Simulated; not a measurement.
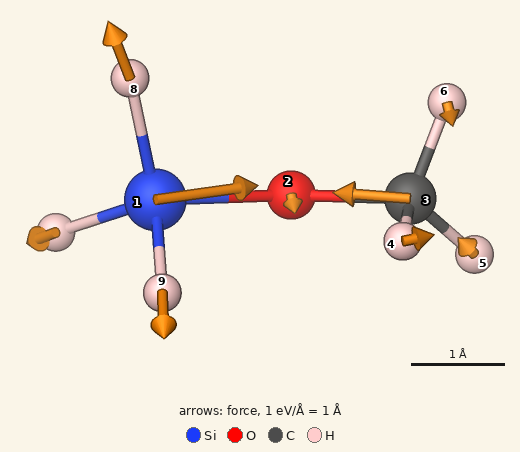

Starting geometry of CH6OSi with the computed forces as orange arrows. The picture is a ball-and-stick view, seen face on.

The run prepares the start of a later molecular dynamics calculation, from a guessed geometry.

These are results of RKS PBE0/def2-SVP, not measurements. Set-up: no spin polarisation; force threshold 0.02 eV/Å; at most 40 steps.

**Is this structure relaxed? If not, where do the atoms go?**

It isn't relaxed: the largest force vector, on the Si atom, is 1.28 eV/Å. The final displacements have little in common with the starting forces (cosine between the two patterns 0.15). The largest moves after the best rigid fit, 0.34 Å, are those of H atoms. By element the largest moves are H 0.34 Å, O 0.29 Å, C 0.05 Å, Si 0.02 Å. Near-neighbour distances that change, for instance: H–Si 1.459 → 1.498 Å, C–O 1.420 → 1.399 Å, O–Si 1.680 → 1.663 Å, C–H 1.110 → 1.101 Å. Among the angles between lasting bonds that change: O–Si–H 109.5° → 106.6°, O–C–H 109.5° → 112.2°. Among other motions, groups turn about C–O by about 35°. The energy falls by 8.90 kJ/mol in 8 accepted moves (9 points after the start). The largest force component goes from 1.3 to 0.0023 eV/Å. The line search rejected the trial step at point 4 of the run, counted from 0. The forces were under the threshold at step 6 (counted from 0), but the run went on from there.

The PBE0/def2-SVP relaxation behind this (9 atoms in its input) took 13 s on one thread of Intel Xeon Platinum 8559C (Emerald Rapids), with a peak memory of 0.15 GiB. The command was `dft run input.yaml --threads 1 --pin off --max-ram 2048MiB --backend cpu --events-out ev --progress --plain --runs-dir out`. The host was shared with other jobs. The program was a development build.
